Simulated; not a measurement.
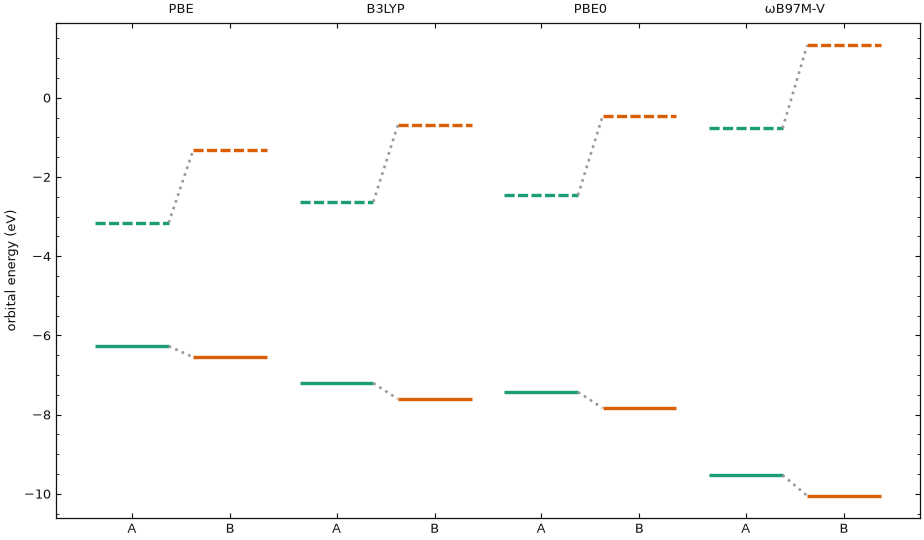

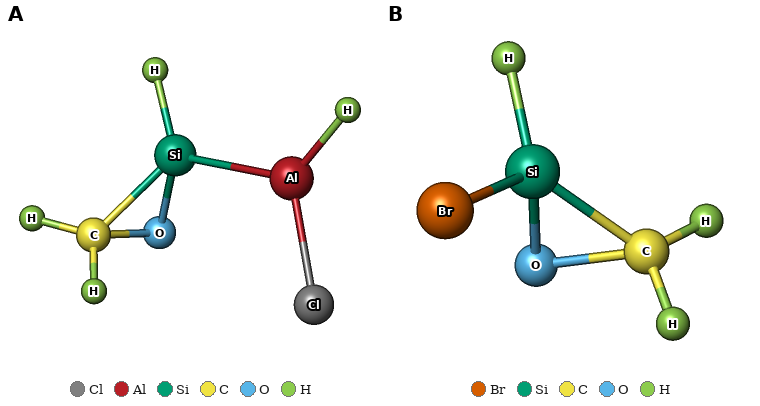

One change: A, CH₄AlClOSi (SMILES [Cl][AlH][Si@@H]1CO1), becomes B, CH₃BrOSi (SMILES Br[Si@H]1CO1). AlHCl (bound through Al) on Si is replaced by Br. HOMO (solid) and LUMO (dashed) computed in def2-TZVPP at PBE0-D4/def2-TZVP geometries, both minima by their frequencies, gas phase. Empty levels above zero depend strongly on the basis.

What does the change do to HOMO and LUMO?

Answer. PBE: the HOMO falls by 0.28 eV, the LUMO rises by 1.85 eV, and the separation goes from 3.12 to 5.24 eV. B3LYP: the HOMO falls by 0.40 eV, the LUMO rises by 1.94 eV, and the separation goes from 4.58 to 6.92 eV. PBE0: the HOMO falls by 0.40 eV, the LUMO rises by 1.99 eV, and the separation goes from 4.97 to 7.36 eV. ωB97M-V: the HOMO falls by 0.52 eV, the LUMO rises by 2.09 eV, and the separation goes from 8.76 to 11.37 eV.

Do the functionals agree on the effect?

Answer. They agree on the direction for both levels; the HOMO shift lies between −0.52 and −0.28 eV and the LUMO shift between 1.85 and 2.09 eV, while the separations themselves differ by up to 6.1 eV between functionals.

Caveats: one conformer of each flexible molecule.
